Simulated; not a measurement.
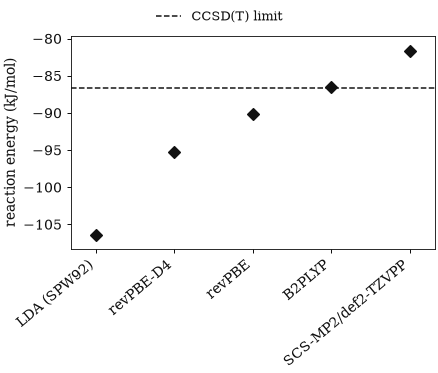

Electronic reaction energy of CH₈Sn₂ ([SnH3][CH2][SnH3]) + BSi₂H₆F (F[SiH2]B[SiH3]) → SnSiH₅F (F[SiH2][SnH3]) + CH₉BSiSn ([SiH3]B[CH2][SnH3]) (SMILES in brackets) at several levels (functionals in def2-TZVPP unless a basis is named), isolated molecules at PBE0-D4 triple-zeta geometries, minima by their frequencies, no zero-point or thermal terms. The line is frozen-core CCSD(T) at the basis limit (MP2 extrapolated from triple and quadruple zeta, plus CCSD(T) less MP2 in a smaller set). B2PLYP holds a correlation term that converges slowly with the basis, so part of the distance to the limit is basis error. No dispersion term is added to revPBE and B2PLYP. The distance of SCS-MP2/def2-TZVPP to the limit includes basis error. Core potentials past Kr. The limit lies 4.2 kJ/mol from CCSD(T)/def2-TZVPP, so the line itself is uncertain by a part of that.

**Which level comes closest to the line (CCSD(T) limit), and which misses most?**

Closest B2PLYP (−86.6 kJ/mol), against −86.7 kJ/mol; farthest LDA (SPW92) (−106.4 kJ/mol).

**Give the values.**

| level | kJ/mol | less CCSD(T) limit |
| --- | --- | --- |
| LDA (SPW92) | −106.4 | −19.7 |
| revPBE-D4 | −95.3 | −8.6 |
| revPBE | −90.1 | −3.4 |
| B2PLYP | −86.6 | 0.1 |
| SCS-MP2/def2-TZVPP | −81.6 | 5.1 |
| CCSD(T) limit | −86.7 | 0.0 |

Caveats: outer-core shells are correlated without core-valence functions, which makes the correlated values less sure; spin-orbit coupling is left out, and with Sn it can shift these values; one conformer of each flexible molecule.
